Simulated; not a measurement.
**C$_{3}$H$_{4}$Al (charge +1): density, localisation and related maps**

```xyz
8

C    -1.3356    0.7822    0.5116
C    -1.6670    0.2370   -0.7765
C    -1.8962   -0.3633   -1.8457
Al   -1.1523   -2.5161   -1.6592
H    -2.2501    1.1285    1.0381
H    -0.6281    1.6319    0.4077
H    -0.8477    0.0120    1.1521
H    -2.3029   -0.3325   -2.8637
```

Geometry: PBE-D3(BJ)/def2-SVP.

Theory: isolated molecule in a Gaussian basis; Kohn-Sham density functional theory, functional PBE0.

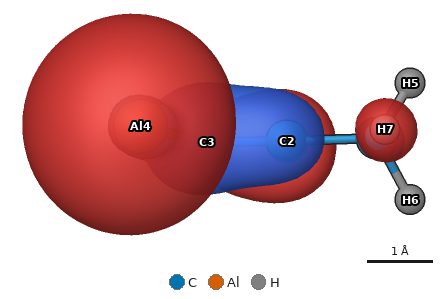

Figure 1. The HOMO at ±0.1 Å⁻³ᐟ² (blue and red are the two phases), seen from one side.

### Where does this orbital lie, and at what energy?

By Hirshfeld shares it lies mainly on Al4 (about 65 %), C2 (about 15 %) and C3 (about 15 %). Its energy is −12.24 eV.

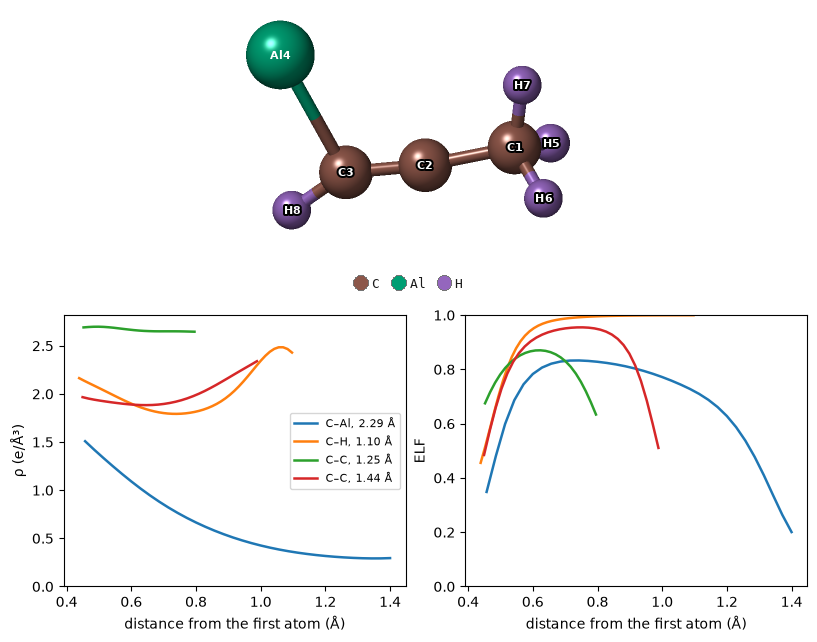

Figure 2. Total electron density and ELF along straight lines between neighbouring atoms. The curves leave out the atomic cores. The structure is drawn too.

### Compare the contacts.

C–Al (2.29 Å): ρ is about 0.34 e/Å³ halfway, with its minimum of 0.29 e/Å³ about 1.3 Å from C; the ELF peaks at about 0.85 in the valence shell of C, 0.7 Å from its nucleus, and is about 0.70 at the midpoint.
C–H (1.10 Å): ρ at the midpoint is about 2 e/Å³; the ELF climbs to about 1 towards the hydrogen, as it does in any bond to H: a covalent bond by its length.
C–C (1.25 Å): the density is about 2.7 e/Å³ at the midpoint; the ELF peaks at about 0.85 between the atoms; a multiple bond.
C–C (1.44 Å): ρ at the midpoint is about 1.9 e/Å³; the ELF peaks at about 0.95 between the atoms: localised, covalent bonding.

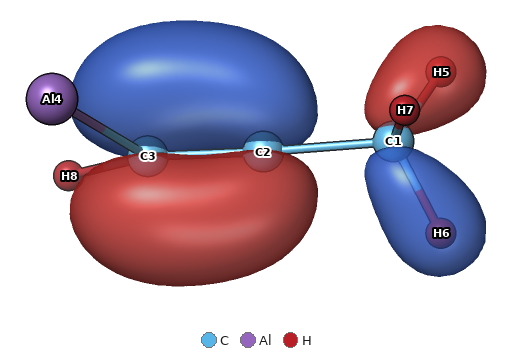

Figure 3. The HOMO−1 at ±0.15 Å⁻³ᐟ² (blue and red are the two phases), seen from one side.

### Describe this orbital and give its energy.

Its weight (Hirshfeld) is mainly on C3 (about 45 %), C2 (about 30 %) and C1 (about 10 %); π-bonding across C3–C2. Its energy is −13.49 eV.

Timing: the run behind this (8 atoms in its input) took 8.4 s (wall time) on 2 threads of Intel Xeon at 2.5 GHz (Skylake/Cascade Lake). Launch command: `dft run input.yaml --threads 2 --pin off --max-ram 4350MiB --events-out events.jsonl --progress --plain --runs-dir runs`. The host was shared, so the time is rough. The program was a development build.
